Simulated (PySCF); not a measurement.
```xyz
14
charge 0, multiplicity 1
Al   -0.8698    0.9059    0.2012
Cl   -2.9133    0.4760   -0.0776
Cl   -0.2956    2.8372    0.7968
C     0.1700    0.4973   -1.5739
Al    0.7885   -0.9764   -0.2191
Cl    2.8683   -0.7607   -0.0019
Cl    0.0131   -2.8443   -0.8088
C    -0.0554   -0.4092    1.6163
H    -0.7515    0.9413   -2.0001
H     0.3238   -0.3300   -2.2943
H     0.9865    1.2235   -1.6982
H     0.7086    0.1202    2.2041
H     0.0475   -1.4955    1.8075
H    -1.0402   -0.2293    2.0913
```

What structure does this define?

The molecule is C2H6Al2Cl4. Coordination, clear cases only: 2 Al tetrahedral.

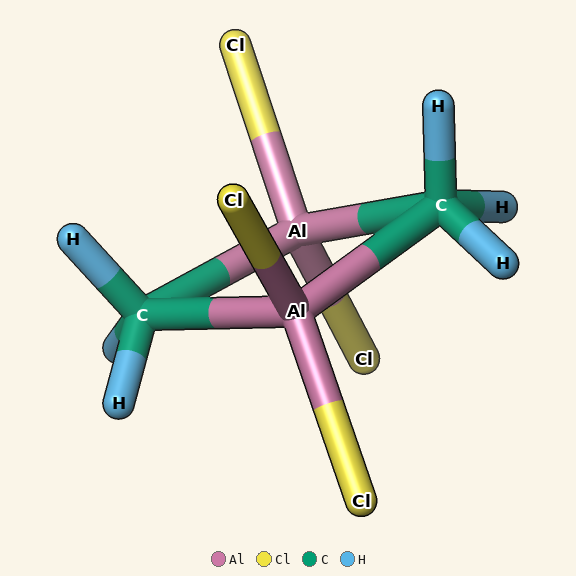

Source: calculation with PySCF.

The B3LYP/pcJ-1 indirect spin-spin coupling run behind this (14 atoms in its input) needed 68 s of wall time on one thread of Arm Neoverse V2, with a peak memory of 1.4 GiB. The host was shared with other jobs, which can slow a run.
